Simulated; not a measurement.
# Cu3Hg (built on the sites of a database entry of Li3Hg): phonon inputs changed

Aim: a phonon run on Cu3Hg (built on the sites of a database entry of Li3Hg) at the usual settings, then tests of other inputs against it.

Main program and level: unnamed code; DFT PBE+D3(BJ), scalar-relativistic, plane waves, PAW.

The structure was built from a prototype and need not be the compound's stable phase.

## Step 1: The structure

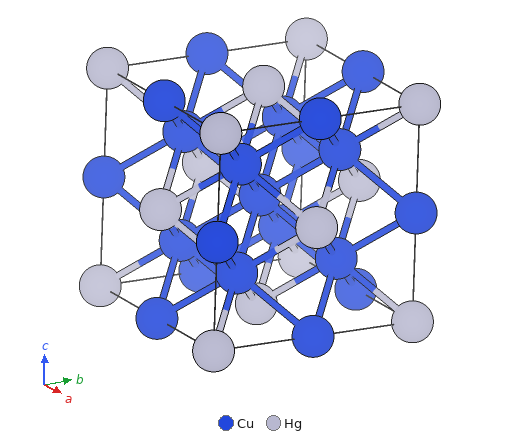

The starting structure, seen slightly off an axis (copper blue, mercury light grey). This picture shows the conventional cell, with its axes. Some periodic images of atoms are drawn too.

## Step 2: Modes at Γ

The cell comes from relaxations at this level that are not shown. The zone centre comes first: it holds the modes that light can see, as far as symmetry allows. No field response is asked, since the mesh shows no gap.

The input, input.yaml:

```yaml
crystal:
  lattice:
    - [0.0, 3.009930578, 3.009930578]
    - [3.009930578, 0.0, 3.009930578]
    - [3.009930578, 3.009930578, 0.0]
  atoms:
    - { symbol: Cu, position: [0.25, 0.25, 0.25] }
    - { symbol: Cu, position: [0.75, 0.75, 0.75] }
    - { symbol: Cu, position: [0.5, 0.5, 0.5] }
    - { symbol: Hg, position: [0.0, 0.0, 0.0] }
kpoints:
  mp_grid: { grid: [12, 12, 12] }
hamiltonian:
  xc: pbe
  dispersion: d3bj
scf:
  occupations: { method: methfessel_paxton, width: 0.2 }
output:
  eigenvalues: true
phonons:
  method: dfpt
```

The run is started by

```console
$ dft run input.yaml --threads 8 --pin off --max-ram 14336MiB --backend cpu --events-out ev --progress --plain --runs-dir out
```

Numbers of over 12 decimals in the logs are rounded to 6 here.

Output:

```text
zone centre: on kpoints.mp_grid the ground state, and the responses unless they are solved on pairs of k-points, stand on 163 of the mesh's 1728 k-points, reduced under 8 symmetry operations, with k and −k counted as one. Each operation leaves every solved displacement unchanged or reverses it
Engine: dft, aarch64-unknown-linux-gnu
Pseudopotentials: kind: paw
Pseudopotential: Cu, paw, valence charge 19, recommended cutoff 420 eV (normal), Cu.paw
Pseudopotential: Hg, paw, valence charge 20, recommended cutoff 420 eV (normal), Hg.paw
Functional definition: PBE
  parameter kappa = 0.804
  parameter beta = 0.066725
  exchange = pbe_x(kappa = kappa, mu = beta*pi^2/3)
  correlation = pbe_c(beta = beta)
Crystal: 4 atoms, lattice volume = 54.538 Å³
Basis set: ecut = 420 eV, 1067 PW (Γ), exchange–correlation on 60×60×60 points (8 copies of the dense FFT grid, shifted against one another)
Bands: 47, of which v1, the nominal top of the filled ones, is band 39 counted from 1 (38 counted from 0)
Symmetry: 48 space group operations
k-points: 163 of 1728 (irreducible under 8 space group operations, time reversal used)
Non-local potential: Cu, projectors of the file, l = 0: 3, l = 1: 2, l = 2: 3, l = 3: 1
Non-local potential: Hg, projectors of the file, l = 0: 3, l = 1: 2, l = 2: 2, l = 3: 1
PAW form: soft (Blöchl's): semilocal exchange-correlation on the pseudo side does not see the compensation charge
PAW one-centre angular grid: Cu, 590 points (default); XC on 64 Gauss nodes
PAW one-centre angular grid: Hg, 590 points (default); XC on 64 Gauss nodes
Initial density: superposition of atomic densities (neutral atoms: chi_scale 0, normalization atom), corrected by the library's trained network
Initial wavefunctions: pseudopotential atomic-orbital guess
Functional: x = pbe(κ = 0.804, μ = 0.219515), c = pbe(β = 0.066725)
SCF iter   1: F=—  HF=-33690.543991 eV  |F-HF|=—  |Δ(HF+E_count)|=         —  Δρ=1.51e-3  dr2=6.86e-4  ethr=1.77e-3  ⟨swp⟩=5.4  Hψ=24281  notcnv=0  defer=40
preconditioner: auto → Kerker (q_TF=auto, 2.890 Å⁻¹)  [metal: Δε(μ)=0.036 eV  Ē_g=11.248 eV  σ=0.200 eV  W_gap=0.15  n_scr=14 (ndim 8)  ℏωp=33.7 eV  f_vac=0.000  D(μ)=1.55/eV (n_scr^D=14)]
SCF iter   2: F=—  HF=-33690.545034 eV  |F-HF|=—  |Δ(HF+E_count)|=   1.04e-3  S|Δr|=    0.00e0  Δρ=6.36e-4  dr2=1.00e-4  ethr=8.91e-7  ⟨swp⟩=2.4  Hψ=15647  notcnv=0  defer=40
SCF iter   3: F=—  HF=-33690.545097 eV  |F-HF|=—  |Δ(HF+E_count)|=   6.27e-5  S|Δr|=    0.00e0  Δρ=3.30e-4  dr2=3.23e-5  ethr=1.30e-7  ⟨swp⟩=2.0  Hψ=10961  notcnv=0  defer=40
SCF iter   4: F=—  HF=-33690.545095 eV  |F-HF|=—  |Δ(HF+E_count)|=   1.60e-6  S|Δr|=    0.00e0  Δρ=7.21e-5  dr2=2.63e-6  ethr=4.19e-8  ⟨swp⟩=2.6  Hψ=11486  notcnv=0  defer=40
SCF iter   5: F=—  HF=-33690.545097 eV  |F-HF|=—  |Δ(HF+E_count)|=   1.74e-6  S|Δr|=    0.00e0  Δρ=2.86e-5  dr2=6.81e-7  ethr=3.41e-9  ⟨swp⟩=2.3  Hψ=10652  notcnv=0  defer=40
SCF iter   6: F=—  HF=-33690.545097 eV  |F-HF|=—  |Δ(HF+E_count)|=   1.37e-7  S|Δr|=    0.00e0  Δρ=1.02e-5  dr2=7.69e-8  ethr=8.84e-10  ⟨swp⟩=2.0  Hψ=9924  notcnv=0  defer=40
SCF iter   7: F=—  HF=-33690.545097 eV  |F-HF|=—  |Δ(HF+E_count)|=   3.73e-9  S|Δr|=    0.00e0  Δρ=2.46e-6  dr2=2.53e-9  ethr=9.99e-11  ⟨swp⟩=2.1  Hψ=8851  notcnv=0  defer=40
SCF iter   8: F=—  HF=-33690.545097 eV  |F-HF|=—  |Δ(HF+E_count)|=  5.82e-10  S|Δr|=    0.00e0  Δρ=5.35e-7  dr2=1.33e-10  ethr=3.29e-12  ⟨swp⟩=2.0  Hψ=10178  notcnv=0  defer=40
SCF iter   9: F=—  HF=-33690.545097 eV  |F-HF|=—  |Δ(HF+E_count)|=    0.00e0  S|Δr|=    0.00e0  Δρ=1.03e-7  dr2=5.77e-12  ethr=1.00e-12  ⟨swp⟩=7.9  Hψ=41045  notcnv=0
SCF iter  10: F=-33690.545097 eV  HF=-33690.545097 eV  |F-HF|=1.46e-11  |Δ(HF+E_count)|=    0.00e0  S|Δr|=    0.00e0  Δρ=1.69e-7  dr2=8.91e-12  ethr=1.00e-12  ⟨swp⟩=5.0  Hψ=30569  notcnv=0
SCF 1 converged in 10 iterations: F = -33690.545097 eV  dr2 = 8.91e-12
  greatest PAW one-centre occupation: 1.000 electrons in one spin orbital (limit 2), on the Hg atom at site 3 (counted from 0), in its partial waves of l = 0
DFPT response loops at Γ: preconditioner auto → Kerker (q_TF=auto, 2.890 Å⁻¹) (partly filled bands, converged f_vac=0.000); β = 1.00, the filter's whole step (`scf.mixing.beta` (0.50) is not read by the response loops under this deck's `scf.mixing.preconditioner`; to damp them name `kerker` or `kerker_dos`, under which they read `scf.mixing.beta`, and type it under 1.00, their step now; both keys bind the ground state too); Broyden in place of MSR1
SCF converged after 10 iterations
Stability not checked: this state was not tested for a lower state beside it, because cold or Methfessel-Paxton smearing, or corrected tetrahedra, fill the levels in a way that the test cannot read (fill_not_monotonic; see scf.lower_state_search)
Free energy (F): -33690.545097 eV
Harris-Foulkes:  -33690.545097 eV  (|F-HF|=1.46e-11)
Internal energy: -33690.541437 eV  (E = F + TS)
E sigma→0 (E₀):  -33690.544182 eV
Entropy (-TS):   -0.003660 eV (-0.915 meV/atom)
Fermi energy:    17.879617 eV
--- Per-component energies (eV) ---
  E_band       = -1360.401546
  E_kinetic    = 1505.489885
  E_local      = -14519.679042  (includes V_loc(G=0)·N_el)
  E_nonlocal   = 1250.603135
  E_hartree    = 6412.366926
  E_xc         = -489.687320
  E_vxc        = -609.975588  (∫ρ·V_xc dr)
  E_paw        = -14940.907904  (= ΣΔE_a)
  E_vpaw       = -1811.575049  (= ΣTr[D̂ρ^β])
  E_aug_tail   = 0.001678  (compensation charges beyond the density's cutoff)
  E_ewald      = -12906.485602
  E_disp       = -2.243192  (pairwise vdW)
  E_smearing   = -0.003660  (= −TS)
  E_closure    = 0.000000  (closes the sum)
  Σ components = -33690.545097   (vs F -33690.545097, Δ=0.00e0)
--- Band table (eV; the first three rows and the last of 163) ---
  k-point 0: bands = [... 35 lower, 15.9019, 15.9019, 22.4863, 23.0553, 23.0553, 23.0553, 23.0606, 23.9916, ... 4 higher]
  k-point 1: bands = [... 35 lower, 15.8929, 15.8929, 21.2688, 22.6234, 22.7015, 22.7015, 23.4930, 24.2349, ... 4 higher]
  k-point 2: bands = [... 35 lower, 15.8698, 15.8698, 19.6153, 22.2268, 22.2268, 22.4028, 23.7556, 23.8904, ... 4 higher]
  k-point 162: bands = [... 35 lower, 15.9559, 15.9634, 16.1894, 16.3101, 16.3101, 24.1487, 24.6009, 24.8733, ... 4 higher]
--- Phonons (Γ-DFPT): 3 representative perturbations + reference, on 163 of 1728 k-points (Σ response iterations 12) ---
  k mesh reduced under 8 symmetry operations, with k and −k counted as one. Each operation leaves every solved displacement unchanged or reverses it
  ASR residual: 9.496e-5 → 0.000e0 eV/Å²; symmetrization residual: 1.658e-5 eV/Å²
  pairwise dispersion correction: d3bj (s6 = 1.0, s8 = 0.7875, a1 = 0.4289, a2_bohr = 4.4407), with the weights of each atom's references fixed at the reference crystal's, and the forces and stress that the weights' published response gives there kept as a pressure on the atom's counted neighbours (hamiltonian.dispersion)
  ASR residual per site (eV/Å²): 4.45e-5 4.45e-5 9.50e-5 4.04e-5
  Γ frequencies (cm⁻¹): 0.00 0.00 0.00 134.00 134.00 134.00 154.51 154.51 154.51 193.59 193.59 193.59
  non-analytic LO–TO correction: not included (Born effective charges unavailable; polar crystals: no LO–TO splitting at Γ)
```

The job ended after 27 s (8 threads of Arm Neoverse V2, shared host; peak memory 1.5 GiB; 3.2 min of CPU time).

Reading the cycles: dr2 is the Hartree energy of the density residual (eV), the measure of convergence; HF is the Harris–Foulkes estimate of the energy, which meets the free energy F at convergence.

This step gave:

- volume per atom: 13.63 Å³
- gap on the k-mesh: 0 eV
- sum-rule residual before enforcement: 9.50e-5 eV/Å²
- point group: m-3m
- highest optical mode at the zone centre (no LO-TO term): 193.6 cm⁻¹
- lowest optical zone-centre mode: 134 cm⁻¹

Patterns of degenerate modes are one choice out of their space. Modes at Γ, with each element's share of the kinetic energy:

```tsv
mode	frequency (cm⁻¹)	symmetry	Cu %	Hg %
1	0.0	acoustic	49	51
2	0.0	acoustic	49	51
3	0.0	acoustic	49	51
4	134.0	T1u	70	30
5	134.0	T1u	70	30
6	134.0	T1u	70	30
7	154.5	T2g	100	0
8	154.5	T2g	100	0
9	154.5	T2g	100	0
10	193.6	T1u	82	18
11	193.6	T1u	82	18
12	193.6	T1u	82	18
```

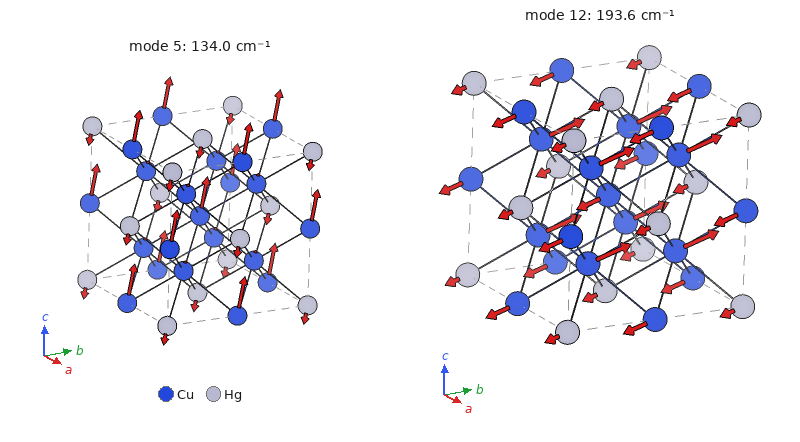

Displacement patterns of modes 5 and 12 at Γ; arrows are exaggerated. Some periodic images of atoms are drawn too.

Before it was imposed, the acoustic sum rule was missed by 9.5e-5 eV/Å². Small misses are needed for a sound result but don't prove that mesh and cutoff are converged. The lowest optical mode is real, 134 cm⁻¹.

## Step 3: Response at finite wavevector

Stability and thermal properties need the whole zone. Linear response on a 4×4×4 q mesh gives force constants as far as a supercell of that size would.

input.yaml: that of step 2 with these lines changed.

```diff
@@ -21 +21,8 @@
   method: dfpt
+  qmesh: [4, 4, 4]
+  temperatures: { t_max: 1000, t_step: 50 }
+  qpath:
+    path:
+      - [[0.0, 0.0, 0.0], [0.5, 0.0, 0.5], [0.625, 0.25, 0.625]]
+      - [[0.375, 0.375, 0.75], [0.0, 0.0, 0.0], [0.5, 0.5, 0.5], [0.5, 0.25, 0.75], [0.5, 0.0, 0.5]]
+    npoints: 10
```

Output:

```text
[...]
Crystal: 4 atoms, lattice volume = 54.538 Å³
Basis set: ecut = 420 eV, 1067 PW (Γ), exchange–correlation on 60×60×60 points (8 copies of the dense FFT grid, shifted against one another)
Bands: 47, of which v1, the nominal top of the filled ones, is band 39 counted from 1 (38 counted from 0)
Symmetry: 48 space group operations
k-points: 72 of 1728
[...]
SCF iter   1: F=—  HF=-33690.544001 eV  |F-HF|=—  |Δ(HF+E_count)|=         —  Δρ=1.51e-3  dr2=6.87e-4  ethr=1.77e-3  ⟨swp⟩=5.4  Hψ=10731  notcnv=0  defer=15
[...]
SCF iter  10: F=-33690.545097 eV  HF=-33690.545097 eV  |F-HF|=7.28e-12  |Δ(HF+E_count)|=  2.18e-11  S|Δr|=    0.00e0  Δρ=8.72e-8  dr2=3.10e-12  ethr=1.00e-12  ⟨swp⟩=7.9  Hψ=18036  notcnv=0
SCF 1 converged in 10 iterations: F = -33690.545097 eV  dr2 = 3.10e-12
[...]
phonons: the bands overlap, so this run is a metal and interpolates without the dipole-dipole term. If the crystal is really an insulator or semiconductor, its LO-TO splitting is missing
NSCF: frozen V_eff on 72 k-points
[...]
DFPT response loops at q = (0, 0, 0) (fractional): preconditioner auto → Kerker (q_TF=auto, 2.890 Å⁻¹) (partly filled bands, converged f_vac=0.000); β = 1.00, the filter's whole step (`scf.mixing.beta` (0.50) is not read by the response loops under this deck's `scf.mixing.preconditioner`; to damp them name `kerker` or `kerker_dos`, under which they read `scf.mixing.beta`, and type it under 1.00, their step now; both keys bind the ground state too); Broyden in place of MSR1
[...]
SCF converged after 10 iterations
[...]
Free energy (F): -33690.545097 eV
[...]
Internal energy: -33690.541437 eV  (E = F + TS)
E sigma→0 (E₀):  -33690.544182 eV
Entropy (-TS):   -0.003660 eV (-0.915 meV/atom)
Fermi energy:    17.879618 eV
[...]
--- Band table (eV; the first three rows and the last of 72) ---
  k-point 0: bands = [... 35 lower, 15.9019, 15.9019, 22.4863, 23.0553, 23.0553, 23.0553, 23.0606, 23.9916, ... 4 higher]
  k-point 1: bands = [... 35 lower, 15.8929, 15.8929, 21.2688, 22.6235, 22.7015, 22.7015, 23.4930, 24.2349, ... 4 higher]
  k-point 2: bands = [... 35 lower, 15.8698, 15.8698, 19.6153, 22.2268, 22.2268, 22.4028, 23.7556, 23.8904, ... 4 higher]
  k-point 71: bands = [... 35 lower, 15.9559, 15.9634, 16.1894, 16.3101, 16.3101, 24.1487, 24.6009, 24.8733, ... 4 higher]
--- Phonons (Γ-DFPT): 3 representative perturbations + reference (Σ response iterations 12) ---
  ASR residual: 4.623e-5 → 0.000e0 eV/Å²; symmetrization residual: 1.655e-5 eV/Å²
[...]
ASR residual per site (eV/Å²): 4.62e-5 4.62e-5 1.42e-5 5.16e-6
[...]
--- Phonons (arbitrary-q DFPT): 8 irreducible q on the 4×4×4 mesh ---
  q = [0.0000, 0.0000, 0.0000] (star 1, of the zone-centre solve; hermiticity 3.63e-6, symmetrization 4.24e-12): -0.00 0.00 0.00 134.00 134.00 134.00 154.51 154.51 154.51 193.59 193.59 193.59
  q = [0.0000, 0.0000, 0.2500] (star 8, 3 solved perturbations on 936 of 1728 k-point pairs; hermiticity 3.48e-6, symmetrization 2.09e-12): 27.60 27.60 70.69 110.63 110.63 115.95 169.68 169.68 172.26 190.17 192.67 192.67
[...]
q = [0.0000, 0.2500, 0.2500] (star 6, 6 solved perturbations in 2412 linear systems a pass and spin channel, the states on 510 of 1728 k-point pairs; hermiticity 2.09e-6, symmetrization 7.54e-13): 36.03 36.03 85.28 98.74 98.74 124.69 155.21 178.65 178.65 184.59 195.11 195.11
[...]
sum rule: each row above includes the acoustic sum rule's correction from the zone centre's row sums; it moved no ω² by more than (0.44 cm⁻¹)²
  mesh force constants: q→R imaginary residual 4.94e-18; ASR residual 4.623e-5 → 0.000e0 eV/Å²; symmetrization residual 7.105e-15 eV/Å²
  interpolated dispersion: 62 rows × 12 modes
  density of states and harmonic sums: on the 20×20×20 q-mesh, interpolated from the force constants of a 4×4×4 supercell (no non-analytic term)
  largest difference from the sums on the solved wave vectors: F 8.25e-2 eV, S 1.01e-4 and C_V 1.93e-5 eV/K
  zero-point energy: 0.096788 eV/cell   skipped modes (ω ≤ 0): 152, of them read as no rigid motion or as one in doubt: 149 (5.760e-1 modes/cell left out, lowest -35.17 cm⁻¹)   left out of the sums: 4.80e-2 of the cell's modes: C_V's classical limit lies that fraction below 3 k_B per atom; for a crystal, a wire or a layer, F and S can be off by more, and a phonons.interpolated_qmesh denser along its periods is the remedy for the sampling
```

The job ended after 17 min (8 threads; peak memory 8.7 GiB).

Numbers from this step:

```
sum-rule residual before enforcement                    : 4.62e-5 eV/Å²
lowest frequency on the path                            : -35.24 cm⁻¹
highest frequency on the path or at a solved wavevector : 212.9 cm⁻¹
lowest mode on the q mesh (acoustic modes at Γ apart)   : -34.98 cm⁻¹
```

Frequencies (cm⁻¹) solved at each irreducible wavevector; negative means imaginary. Frequencies by wavevector, by row:

```tsv
q in reciprocal lattice units	star	mode 1	mode 2	mode 3	mode 4	mode 10	mode 11	mode 12
0 0 0	1	0	0	0	134	193.6	193.6	193.6
0 0 0.25	8	27.6	27.6	70.7	110.6	190.2	192.7	192.7
0 0 -0.5	4	38.4	38.4	79.8	96.5	183.9	188.3	188.3
0 0.25 0.25	6	36	36	85.3	98.7	184.6	195.1	195.1
0 0.25 -0.5	24	-14.2	38.7	78.2	109.6	191.2	198.7	204.6
0 0.25 -0.25	12	-24.1	58.2	58.4	111.1	193.5	197	199.9
0 -0.5 -0.5	3	-35	-35	112.2	122	166	212.9	212.9
0.25 -0.5 -0.25	6	-18.9	64.8	64.8	94.6	195.7	195.7	200.1
```

Symmetry leaves 8 wavevectors to solve. The lowest mode among them, the acoustic zeros apart, lies at q = (0, -0.5, -0.5) and is imaginary, 35.0i cm⁻¹, so the energy falls along it.

## Step 4: Test: a smaller cell

The change under test: a smaller cell. A smaller cell should stiffen most modes. Against the base run the input also has a 2×2×2 q mesh and a cap on SCF iterations.

input.yaml: that of step 3 with these lines changed.

```diff
@@ -2,5 +2,5 @@
   lattice:
-    - [0.0, 3.009930578, 3.009930578]
-    - [3.009930578, 0.0, 3.009930578]
-    - [3.009930578, 3.009930578, 0.0]
+    - [0.0, 2.8594340491, 2.8594340491]
+    - [2.8594340491, 0.0, 2.8594340491]
+    - [2.8594340491, 2.8594340491, 0.0]
   atoms:
@@ -17,2 +17,3 @@
   occupations: { method: methfessel_paxton, width: 0.2 }
+  max_iter: 70
 output:
@@ -21,3 +22,3 @@
   method: dfpt
-  qmesh: [4, 4, 4]
+  qmesh: [2, 2, 2]
   temperatures: { t_max: 1000, t_step: 50 }
```

Output:

```text
Engine: dft, aarch64-unknown-linux-gnu
Pseudopotentials: kind: paw
Pseudopotential: Cu, paw, valence charge 19, recommended cutoff 420 eV (normal), Cu.paw
Pseudopotential: Hg, paw, valence charge 20, recommended cutoff 420 eV (normal), Hg.paw
Functional definition: PBE
  parameter kappa = 0.804
  parameter beta = 0.066725
  exchange = pbe_x(kappa = kappa, mu = beta*pi^2/3)
  correlation = pbe_c(beta = beta)
Crystal: 4 atoms, lattice volume = 46.760 Å³
Basis set: ecut = 420 eV, 941 PW (Γ), exchange–correlation on 60×60×60 points (8 copies of the dense FFT grid, shifted against one another)
Bands: 47, of which v1, the nominal top of the filled ones, is band 39 counted from 1 (38 counted from 0)
Symmetry: 48 space group operations
k-points: 72 of 1728
Non-local potential: Cu, projectors of the file, l = 0: 3, l = 1: 2, l = 2: 3, l = 3: 1
Non-local potential: Hg, projectors of the file, l = 0: 3, l = 1: 2, l = 2: 2, l = 3: 1
PAW form: soft (Blöchl's): semilocal exchange-correlation on the pseudo side does not see the compensation charge
PAW one-centre angular grid: Cu, 590 points (default); XC on 64 Gauss nodes
PAW one-centre angular grid: Hg, 590 points (default); XC on 64 Gauss nodes
Initial density: superposition of atomic densities (neutral atoms: chi_scale 0, normalization atom), corrected by the library's trained network
Initial wavefunctions: pseudopotential atomic-orbital guess
Functional: x = pbe(κ = 0.804, μ = 0.219515), c = pbe(β = 0.066725)
SCF iter   1: F=—  HF=-33689.891509 eV  |F-HF|=—  |Δ(HF+E_count)|=         —  Δρ=1.49e-3  dr2=3.23e-4  ethr=1.77e-3  ⟨swp⟩=5.0  Hψ=10555  notcnv=0  defer=14
preconditioner: auto → Kerker (q_TF=auto, 2.965 Å⁻¹)  [metal: Δε(μ)=0.021 eV  Ē_g=12.632 eV  σ=0.200 eV  W_gap=0.09  n_scr=14 (ndim 8)  ℏωp=36.4 eV  f_vac=0.000  D(μ)=1.11/eV (n_scr^D=8)]
SCF iter   2: F=—  HF=-33689.892449 eV  |F-HF|=—  |Δ(HF+E_count)|=   9.40e-4  S|Δr|=    0.00e0  Δρ=7.34e-4  dr2=5.53e-5  ethr=4.19e-7  ⟨swp⟩=3.2  Hψ=7924  notcnv=0  defer=14
SCF iter   3: F=—  HF=-33689.892534 eV  |F-HF|=—  |Δ(HF+E_count)|=   8.52e-5  S|Δr|=    0.00e0  Δρ=3.85e-4  dr2=3.48e-5  ethr=7.19e-8  ⟨swp⟩=2.0  Hψ=4824  notcnv=0  defer=14
SCF iter   4: F=—  HF=-33689.892531 eV  |F-HF|=—  |Δ(HF+E_count)|=   3.25e-6  S|Δr|=    0.00e0  Δρ=8.09e-5  dr2=1.34e-6  ethr=4.52e-8  ⟨swp⟩=2.0  Hψ=4216  notcnv=0  defer=14
SCF iter   5: F=—  HF=-33689.892533 eV  |F-HF|=—  |Δ(HF+E_count)|=   2.35e-6  S|Δr|=    0.00e0  Δρ=2.50e-5  dr2=1.61e-7  ethr=1.74e-9  ⟨swp⟩=2.0  Hψ=4172  notcnv=0  defer=14
SCF iter   6: F=—  HF=-33689.892533 eV  |F-HF|=—  |Δ(HF+E_count)|=   1.76e-8  S|Δr|=    0.00e0  Δρ=9.76e-6  dr2=3.77e-8  ethr=2.09e-10  ⟨swp⟩=2.0  Hψ=4576  notcnv=0  defer=14
SCF iter   7: F=—  HF=-33689.892533 eV  |F-HF|=—  |Δ(HF+E_count)|=   2.15e-9  S|Δr|=    0.00e0  Δρ=3.91e-6  dr2=6.51e-9  ethr=4.90e-11  ⟨swp⟩=2.0  Hψ=4260  notcnv=0  defer=14
SCF iter   8: F=—  HF=-33689.892533 eV  |F-HF|=—  |Δ(HF+E_count)|=  8.66e-10  S|Δr|=    0.00e0  Δρ=3.52e-6  dr2=3.15e-9  ethr=8.45e-12  ⟨swp⟩=2.0  Hψ=5757  notcnv=0  defer=14
SCF iter   9: F=—  HF=-33689.892533 eV  |F-HF|=—  |Δ(HF+E_count)|=  8.15e-10  S|Δr|=    0.00e0  Δρ=4.63e-7  dr2=5.59e-11  ethr=4.09e-12  ⟨swp⟩=2.0  Hψ=4330  notcnv=0  defer=14
SCF iter  10: F=-33689.892533 eV  HF=-33689.892533 eV  |F-HF|=0.00e0  |Δ(HF+E_count)|=  1.46e-11  S|Δr|=    0.00e0  Δρ=9.73e-8  dr2=3.46e-12  ethr=1.00e-12  ⟨swp⟩=8.9  Hψ=16785  notcnv=0
SCF 1 converged in 10 iterations: F = -33689.892533 eV  dr2 = 3.46e-12
[...]
phonons: the bands overlap, so this run is a metal and interpolates without the dipole-dipole term. If the crystal is really an insulator or semiconductor, its LO-TO splitting is missing
NSCF: frozen V_eff on 72 k-points
NSCF: frozen V_eff on 163 k-points
DFPT response loops at q = (0, 0, 0) (fractional): preconditioner auto → Kerker (q_TF=auto, 2.965 Å⁻¹) (partly filled bands, converged f_vac=0.000); β = 1.00, the filter's whole step (`scf.mixing.beta` (0.50) is not read by the response loops under this deck's `scf.mixing.preconditioner`; to damp them name `kerker` or `kerker_dos`, under which they read `scf.mixing.beta`, and type it under 1.00, their step now; both keys bind the ground state too); Broyden in place of MSR1
NSCF: frozen V_eff on 952 k-points
DFPT response loops at q = (0, 0, -0.5) (fractional): mixed as the last ones told, above
NSCF: frozen V_eff on 560 k-points
DFPT response loops at q = (0, -0.5, -0.5) (fractional): mixed as the last ones told, above
```

Elapsed: 83 s, on 8 threads; peak memory 2.8 GiB.

The run was cut off at the time limit after its SCF cycle had converged; no result of it is taken.

The program's message: “Warning: RAYON”

The fault put into the input: a cell 5 % too short on each side.

(Part 1 of 2 ends here.)

[Logs are printed without paths, hosts, clocks, repeated set-up lines and the standing remarks that a program may print on its own settings, such as how far it seeks lower states.]

[Hosts, paths, dates, database ids (printed as entryN), source tags and the programs' standing remarks are cut or masked in the printed files.]
